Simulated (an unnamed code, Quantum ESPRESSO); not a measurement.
# Evanescent states of SrHfO3, cubic perovskite type, lattice constant set to 3.915 Å, part 2 of 4

Wanted: the complex band structure of SrHfO3, cubic perovskite type, lattice constant set to 3.915 Å, as for a tunnel barrier.

Quantum ESPRESSO 7.5; plane-wave DFT, LDA, JTH PAW pseudopotentials; cross-check by the unnamed code with PAW datasets.

So far. Step 2 (Ground state): The run needed 11 iterations to bring the estimated error under 1e-09 Ry.

The structure was built from a prototype and need not be the compound's stable phase.

## 3. Complex band structure

Level of this step: complex band structure by pwcond; plane-wave DFT, LDA, JTH PAW pseudopotentials (Quantum ESPRESSO).

ikind = 0 solves one period of the crystal for all kz, real and complex, at each energy and k across. ewind and epsproj trim the two-dimensional plane-wave basis; nz1 sets the subslabs.

File cbs.in:

```
&inputcond
  outdir = './out'
  prefixl = 'scf'
  band_file = 'cbs'
  ikind = 0
  ewind = 4.0
  epsproj = 1e-05
  nz1 = 7
  energy0 = 4.93
  denergy = -0.17
/
4
  0.00000000 0.00000000 1.00000000
  0.50000000 0.00000000 1.00000000
  0.50000000 0.50000000 1.00000000
  0.25000000 0.00000000 1.00000000
42
```

The run is started by

```
$ OMP_NUM_THREADS=1 mpirun -n 2 pwcond.x -in cbs.in > cbs.out
```

Output:

```text
[banner, memory and clock lines left out]
Program PWCOND v.7.5 starts

          URL

     ./out/scf.save/
     file Sr.LDA_PW-JTH.UPF: wavefunction(s)  5S 0P 4D 0D renormalized
     file O.LDA_PW-JTH.UPF: wavefunction(s)  0S 2P 0P renormalized
     file Hf.LDA_PW-JTH.UPF: wavefunction(s)  5S 5P 6P 5D 0D renormalized

     IMPORTANT: XC functional enforced from input :
     Exchange-correlation= PW
                           (   1   4   0   0   0   0   0)
     Any further DFT definition will be discarded
     Please, verify this is what you really want

     Check: negative core charge=   -0.000002
     Reading collected, re-writing distributed wavefunctions

===== INPUT FILE containing the left lead =====

     GEOMETRY:

     lattice parameter (alat)  =       7.3983  a.u.
     the volume                =     404.9411 (a.u.)^3
     the cross section         =      54.7345 (a.u.)^2
     l of the unit cell        =       1.0000 (alat)
     number of atoms/cell      =            5
     number of atomic types    =            3

     crystal axes: (cart. coord. in units of alat)
               a(1) = (  1.0000  0.0000  0.0000 )
               a(2) = (  0.0000  1.0000  0.0000 )
               a(3) = (  0.0000  0.0000  1.0000 )

   Cartesian axes

     site n.     atom                  positions (alat units)
          1        Sr     tau(  1)=(  0.0000  0.0000  1.0000  )
          2        O      tau(  2)=(  0.5000  0.5000  1.0000  )
          3        Hf     tau(  3)=(  0.5000  0.5000  0.5000  )
          4        O      tau(  4)=(  0.5000  0.0000  0.5000  )
          5        O      tau(  5)=(  0.0000  0.5000  0.5000  )

     nr1s                      =           32
     nr2s                      =           32
     nr3s                      =           32
     nr1sx                     =           32
     nr2sx                     =           32
     nr3sx                     =           32
     nr1                       =           45
     nr2                       =           45
     nr3                       =           45
     nr1x                      =           45
     nr2x                      =           45
     nr3x                      =           45

 _______________________________
  Radii of nonlocal spheres:

     type       ibeta     ang. mom.          radius (alat units)
       Sr         1         0                    0.2971
       Sr         2         0                    0.2971
       Sr         3         1                    0.2971
       Sr         4         1                    0.2971
       Sr         5         2                    0.2971
       Sr         6         2                    0.2971
       O          1         0                    0.1910
       O          2         0                    0.1910
       O          3         1                    0.1910
       O          4         1                    0.1910
       Hf         1         0                    0.3237
       Hf         2         0                    0.3237
       Hf         3         1                    0.3237
       Hf         4         1                    0.3237
       Hf         5         2                    0.3237
       Hf         6         2                    0.3237
----- General information -----

----- Complex band structure calculation -----

     nrx                       =           32
     nry                       =           32
     nz1                       =            7

     energy0               =         4.9E+00
     denergy               =        -1.7E-01
     nenergy               =         42
     ecut2d                =         4.5E+01
     ewind                 =         4.0E+00
     epsproj               =         1.0E-05

     number of k_|| points=    4
                       cryst. coord.
        k(    1) = (   0.0000000   0.0000000), wk =   0.2500000
        k(    2) = (   0.5000000   0.0000000), wk =   0.2500000
        k(    3) = (   0.5000000   0.5000000), wk =   0.2500000
        k(    4) = (   0.2500000   0.0000000), wk =   0.2500000
----- Information about left lead -----

     nocros                   =           26
     noins                    =           34
     norb                     =           86
     norbf                    =           86
     nrz                      =           32

      iorb      type   ibeta   ang. mom.   m       position (alat)
        1        1       1        0        1   taunew(   1)=(  0.0000  0.0000  0.0000)
        2        1       2        0        1   taunew(   2)=(  0.0000  0.0000  0.0000)
        3        1       3        1        1   taunew(   3)=(  0.0000  0.0000  0.0000)
        4        1       3        1        2   taunew(   4)=(  0.0000  0.0000  0.0000)
        5        1       3        1        3   taunew(   5)=(  0.0000  0.0000  0.0000)
        6        1       4        1        1   taunew(   6)=(  0.0000  0.0000  0.0000)
        7        1       4        1        2   taunew(   7)=(  0.0000  0.0000  0.0000)
        8        1       4        1        3   taunew(   8)=(  0.0000  0.0000  0.0000)
        9        1       5        2        1   taunew(   9)=(  0.0000  0.0000  0.0000)
       10        1       5        2        2   taunew(  10)=(  0.0000  0.0000  0.0000)
       11        1       5        2        3   taunew(  11)=(  0.0000  0.0000  0.0000)
       12        1       5        2        4   taunew(  12)=(  0.0000  0.0000  0.0000)
       13        1       5        2        5   taunew(  13)=(  0.0000  0.0000  0.0000)
       14        1       6        2        1   taunew(  14)=(  0.0000  0.0000  0.0000)
       15        1       6        2        2   taunew(  15)=(  0.0000  0.0000  0.0000)
       16        1       6        2        3   taunew(  16)=(  0.0000  0.0000  0.0000)
       17        1       6        2        4   taunew(  17)=(  0.0000  0.0000  0.0000)
       18        1       6        2        5   taunew(  18)=(  0.0000  0.0000  0.0000)
       19        2       1        0        1   taunew(  19)=(  0.5000  0.5000  0.0000)
       20        2       2        0        1   taunew(  20)=(  0.5000  0.5000  0.0000)
       21        2       3        1        1   taunew(  21)=(  0.5000  0.5000  0.0000)
       22        2       3        1        2   taunew(  22)=(  0.5000  0.5000  0.0000)
       23        2       3        1        3   taunew(  23)=(  0.5000  0.5000  0.0000)
       24        2       4        1        1   taunew(  24)=(  0.5000  0.5000  0.0000)
       25        2       4        1        2   taunew(  25)=(  0.5000  0.5000  0.0000)
       26        2       4        1        3   taunew(  26)=(  0.5000  0.5000  0.0000)
       27        3       1        0        1   taunew(  27)=(  0.5000  0.5000  0.5000)
       28        3       2        0        1   taunew(  28)=(  0.5000  0.5000  0.5000)
       29        3       3        1        1   taunew(  29)=(  0.5000  0.5000  0.5000)
       30        3       3        1        2   taunew(  30)=(  0.5000  0.5000  0.5000)
       31        3       3        1        3   taunew(  31)=(  0.5000  0.5000  0.5000)
       32        3       4        1        1   taunew(  32)=(  0.5000  0.5000  0.5000)
       33        3       4        1        2   taunew(  33)=(  0.5000  0.5000  0.5000)
       34        3       4        1        3   taunew(  34)=(  0.5000  0.5000  0.5000)
       35        3       5        2        1   taunew(  35)=(  0.5000  0.5000  0.5000)
       36        3       5        2        2   taunew(  36)=(  0.5000  0.5000  0.5000)
       37        3       5        2        3   taunew(  37)=(  0.5000  0.5000  0.5000)
       38        3       5        2        4   taunew(  38)=(  0.5000  0.5000  0.5000)
       39        3       5        2        5   taunew(  39)=(  0.5000  0.5000  0.5000)
       40        3       6        2        1   taunew(  40)=(  0.5000  0.5000  0.5000)
       41        3       6        2        2   taunew(  41)=(  0.5000  0.5000  0.5000)
       42        3       6        2        3   taunew(  42)=(  0.5000  0.5000  0.5000)
       43        3       6        2        4   taunew(  43)=(  0.5000  0.5000  0.5000)
       44        3       6        2        5   taunew(  44)=(  0.5000  0.5000  0.5000)
       45        2       1        0        1   taunew(  45)=(  0.5000  0.0000  0.5000)
       46        2       2        0        1   taunew(  46)=(  0.5000  0.0000  0.5000)
       47        2       3        1        1   taunew(  47)=(  0.5000  0.0000  0.5000)
       48        2       3        1        2   taunew(  48)=(  0.5000  0.0000  0.5000)
       49        2       3        1        3   taunew(  49)=(  0.5000  0.0000  0.5000)
       50        2       4        1        1   taunew(  50)=(  0.5000  0.0000  0.5000)
       51        2       4        1        2   taunew(  51)=(  0.5000  0.0000  0.5000)
       52        2       4        1        3   taunew(  52)=(  0.5000  0.0000  0.5000)
       53        2       1        0        1   taunew(  53)=(  0.0000  0.5000  0.5000)
       54        2       2        0        1   taunew(  54)=(  0.0000  0.5000  0.5000)
       55        2       3        1        1   taunew(  55)=(  0.0000  0.5000  0.5000)
       56        2       3        1        2   taunew(  56)=(  0.0000  0.5000  0.5000)
       57        2       3        1        3   taunew(  57)=(  0.0000  0.5000  0.5000)
       58        2       4        1        1   taunew(  58)=(  0.0000  0.5000  0.5000)
       59        2       4        1        2   taunew(  59)=(  0.0000  0.5000  0.5000)
       60        2       4        1        3   taunew(  60)=(  0.0000  0.5000  0.5000)
       61        1       1        0        1   taunew(  61)=(  0.0000  0.0000  1.0000)
       62        1       2        0        1   taunew(  62)=(  0.0000  0.0000  1.0000)
       63        1       3        1        1   taunew(  63)=(  0.0000  0.0000  1.0000)
       64        1       3        1        2   taunew(  64)=(  0.0000  0.0000  1.0000)
       65        1       3        1        3   taunew(  65)=(  0.0000  0.0000  1.0000)
       66        1       4        1        1   taunew(  66)=(  0.0000  0.0000  1.0000)
       67        1       4        1        2   taunew(  67)=(  0.0000  0.0000  1.0000)
       68        1       4        1        3   taunew(  68)=(  0.0000  0.0000  1.0000)
       69        1       5        2        1   taunew(  69)=(  0.0000  0.0000  1.0000)
       70        1       5        2        2   taunew(  70)=(  0.0000  0.0000  1.0000)
       71        1       5        2        3   taunew(  71)=(  0.0000  0.0000  1.0000)
       72        1       5        2        4   taunew(  72)=(  0.0000  0.0000  1.0000)
       73        1       5        2        5   taunew(  73)=(  0.0000  0.0000  1.0000)
       74        1       6        2        1   taunew(  74)=(  0.0000  0.0000  1.0000)
       75        1       6        2        2   taunew(  75)=(  0.0000  0.0000  1.0000)
       76        1       6        2        3   taunew(  76)=(  0.0000  0.0000  1.0000)
       77        1       6        2        4   taunew(  77)=(  0.0000  0.0000  1.0000)
       78        1       6        2        5   taunew(  78)=(  0.0000  0.0000  1.0000)
       79        2       1        0        1   taunew(  79)=(  0.5000  0.5000  1.0000)
       80        2       2        0        1   taunew(  80)=(  0.5000  0.5000  1.0000)
       81        2       3        1        1   taunew(  81)=(  0.5000  0.5000  1.0000)
       82        2       3        1        2   taunew(  82)=(  0.5000  0.5000  1.0000)
       83        2       3        1        3   taunew(  83)=(  0.5000  0.5000  1.0000)
       84        2       4        1        1   taunew(  84)=(  0.5000  0.5000  1.0000)
       85        2       4        1        2   taunew(  85)=(  0.5000  0.5000  1.0000)
       86        2       4        1        3   taunew(  86)=(  0.5000  0.5000  1.0000)
 ngper, shell number =          193          29
 ngper, n2d =          193         123
---  E-Ef =    4.9300000  k =    0.0000000   0.0000000
---  ie =          1  ik =          1
 Nchannels of the left tip =            2
 Right moving states:
   k1(2pi/a)   k2(2pi/a)   E-Ef (eV)
   0.1991786  -0.0000000   4.9300000
   0.1991786  -0.0000000   4.9300000
 Left moving states:
   k1(2pi/a)   k2(2pi/a)   E-Ef (eV)
  -0.1991786  -0.0000000   4.9300000
  -0.1991786  -0.0000000   4.9300000

---  E-Ef =    4.7600000  k =    0.0000000   0.0000000
---  ie =          2  ik =          1
 Nchannels of the left tip =            2
 Right moving states:
   k1(2pi/a)   k2(2pi/a)   E-Ef (eV)
   0.1811561  -0.0000000   4.7600000
   0.1811561  -0.0000000   4.7600000
 Left moving states:
   k1(2pi/a)   k2(2pi/a)   E-Ef (eV)
  -0.1811561  -0.0000000   4.7600000
  -0.1811561  -0.0000000   4.7600000
[... further energies and points left out ...]
---  E-Ef =   -1.8700000  k =    0.2500000   0.0000000
---  ie =         41  ik =          4
 Nchannels of the left tip =            3
 Right moving states:
   k1(2pi/a)   k2(2pi/a)   E-Ef (eV)
  -0.0116010   0.0000000  -1.8700000
  -0.0418981   0.0000000  -1.8700000
  -0.2896806  -0.0000000  -1.8700000
 Left moving states:
   k1(2pi/a)   k2(2pi/a)   E-Ef (eV)
   0.0116010   0.0000000  -1.8700000
   0.0418981   0.0000000  -1.8700000
   0.2896805  -0.0000000  -1.8700000

---  E-Ef =   -2.0400000  k =    0.2500000   0.0000000
---  ie =         42  ik =          4
 Nchannels of the left tip =            2
 Right moving states:
   k1(2pi/a)   k2(2pi/a)   E-Ef (eV)
  -0.0826506   0.0000000  -2.0400000
  -0.1424555   0.0000000  -2.0400000
 Left moving states:
   k1(2pi/a)   k2(2pi/a)   E-Ef (eV)
   0.0826505   0.0000000  -2.0400000
   0.1424555   0.0000000  -2.0400000

Note: The following floating-point exceptions are signalling: IEEE_UNDERFLOW_FLAG IEEE_DENORMAL
Note: The following floating-point exceptions are signalling: IEEE_UNDERFLOW_FLAG IEEE_DENORMAL
```

Numbers from this step:

| Item | Value |
| --- | --- |
| peak of the smallest κ at the zone centre | 0.293 Å⁻¹ |
| energy of the peak at the zone centre | 2.38 eV |
| peak of the smallest κ at (1/2, 0) | 0.33 Å⁻¹ |
| peak of the smallest κ at (1/4, 0) | 0.315 Å⁻¹ |

K across = (0, 0) in the cell's reciprocal vectors; values within 0.0025 1/Å of each other count once, columns are sorted by size at each energy, a dash where no further value was kept. Im kz of the slowest decaying states against energy, zero at the highest filled level of the SCF mesh:

```
energy (eV)  decay 1 (Å⁻¹)  decay 2 (Å⁻¹)  decay 3 (Å⁻¹)
      -2.04          0.927           1.39           1.72
      -1.70          0.214           0.36          0.908
      -1.19          0.114          0.129          0.349
      -0.85          0.255          0.286          0.401
      -0.34           0.38          0.384          0.453
       0.00          0.014          0.421          0.476
       0.34          0.133          0.293          0.445
       0.85          0.201          0.332          0.465
       1.19          0.231          0.336          0.471
       1.70          0.264          0.327           0.47
       2.04          0.281          0.313          0.464
       2.55           0.28            0.3          0.446
       2.89          0.247          0.309          0.428
       3.23          0.202          0.314          0.406
       3.74          0.074          0.182          0.316
       4.08          0.309          0.318          0.368
       4.59          0.096          0.227          0.251
       4.93          0.112          0.123          0.248
```

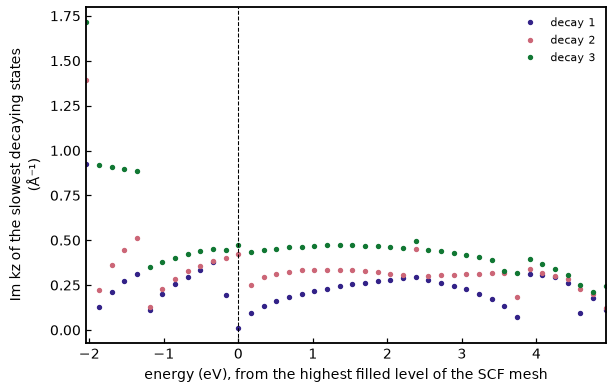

Im kz of the slowest decaying states against energy.

K across = (0, 0) in the cell's reciprocal vectors. The Re kz of states that move upwards by energy, zero at the highest filled level of the SCF mesh:

```
energy (eV)  channel 1 (Å⁻¹)  channel 2 (Å⁻¹)  channel 3 (Å⁻¹)  channel 4 (Å⁻¹)  channel 5 = channel 6 (Å⁻¹)  channel 7 (Å⁻¹)
     -2.040           -0.616           -0.513           -0.513           -0.471                       -0.220           -0.119
     -1.530           -0.352           -0.279           -0.240           -0.240                            -                -
     -1.020           -0.264                -                -                -                            -                -
     -0.510           -0.175                -                -                -                            -                -
      0.000          -0.0300          -0.0300                -                -                            -                -
      0.510                -                -                -                -                            -                -
      1.020                -                -                -                -                            -                -
      1.530                -                -                -                -                            -                -
      2.040                -                -                -                -                            -                -
      2.550                -                -                -                -                            -                -
      3.060                -                -                -                -                            -                -
      3.570                -                -                -                -                            -                -
      4.080            0.147            0.147            0.367                -                            -                -
      4.420            0.227            0.227            0.610                -                            -                -
```

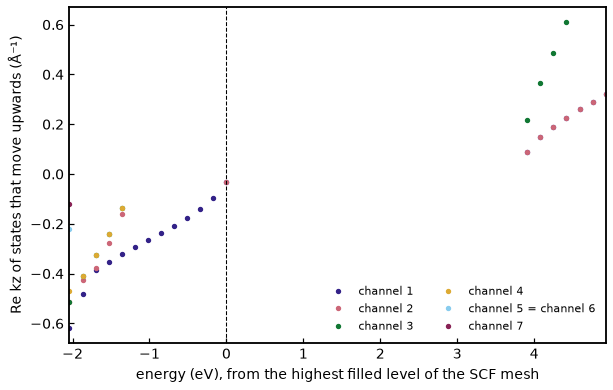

Re kz of states that move upwards against energy.

K across = (1/2, 0) in the cell's reciprocal vectors; values within 0.0025 1/Å of each other count once, columns are sorted by size at each energy, a dash where no further value was kept. Table of Im kz of the slowest decaying states by energy, zero at the highest filled level of the SCF mesh:

```
energy (eV)  decay 1 (Å⁻¹)  decay 2 (Å⁻¹)  decay 3 (Å⁻¹)
      -2.04           0.22          0.238          0.381
      -1.53          0.151          0.273          0.425
      -1.02          0.415          0.572          0.589
      -0.51          0.377          0.533          0.615
       0.00          0.096          0.185          0.223
       0.17          0.135          0.287          0.316
       0.68          0.206          0.359          0.581
       1.19           0.25          0.379          0.606
       1.70          0.282           0.38          0.616
       2.21          0.306          0.366          0.616
       2.72          0.325          0.341          0.609
       3.40          0.288          0.342          0.589
       3.91          0.224          0.352          0.567
       4.42          0.105          0.358          0.537
       4.93          0.361          0.497          0.566
```

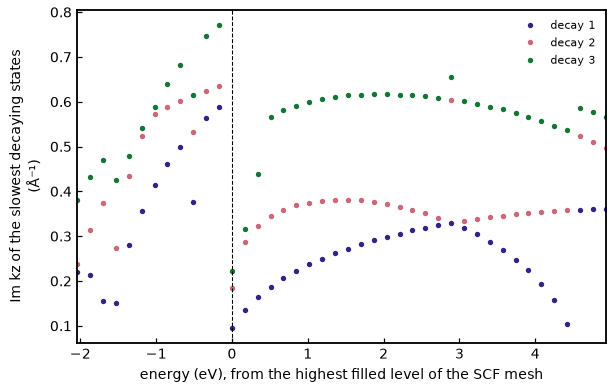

Im kz of the slowest decaying states against energy.

K across = (1/2, 1/2) in the cell's reciprocal vectors; values within 0.0025 1/Å of each other count once, columns are sorted by size at each energy, a dash where no further value was kept. Table of Im kz of the slowest decaying states by energy, zero at the highest filled level of the SCF mesh:

```
energy (eV)  decay 1 (Å⁻¹)  decay 2 (Å⁻¹)  decay 3 (Å⁻¹)
     -2.040          0.183          0.555           1.05
     -1.530          0.597           1.06           1.16
     -1.020           0.63           1.01           1.06
     -0.510          0.656          0.789           1.06
      0.000          0.047          0.154          0.163
      0.510          0.216          0.306          0.693
      1.020          0.258          0.408          0.704
      1.530          0.289          0.472          0.712
      2.040          0.313          0.513          0.716
      2.550          0.332          0.537          0.716
      3.060          0.346          0.546          0.713
      3.570          0.357          0.543          0.706
      4.080          0.365          0.527          0.695
      4.420          0.369           0.51          0.686
```

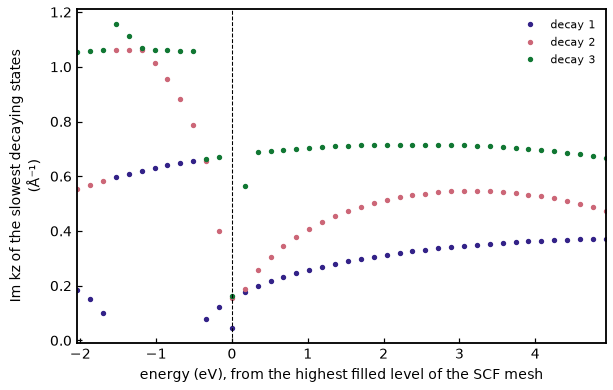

Im kz of the slowest decaying states, plotted against energy.

(Part 2 of 4 ends here.)

[Logs are printed without paths, hosts, clocks, repeated set-up lines and the standing remarks that a program may print on its own settings, such as how far it seeks lower states.]

[Hosts, paths, dates, database ids (printed as entryN), source tags and the programs' standing remarks are cut or masked in the printed files.]

[Maps of the electrostatic potential energy from the unnamed code leave out the sawtooth potential of an applied field or a dipole correction, so their vacuum need not be flat; planar profiles and work functions include it.]
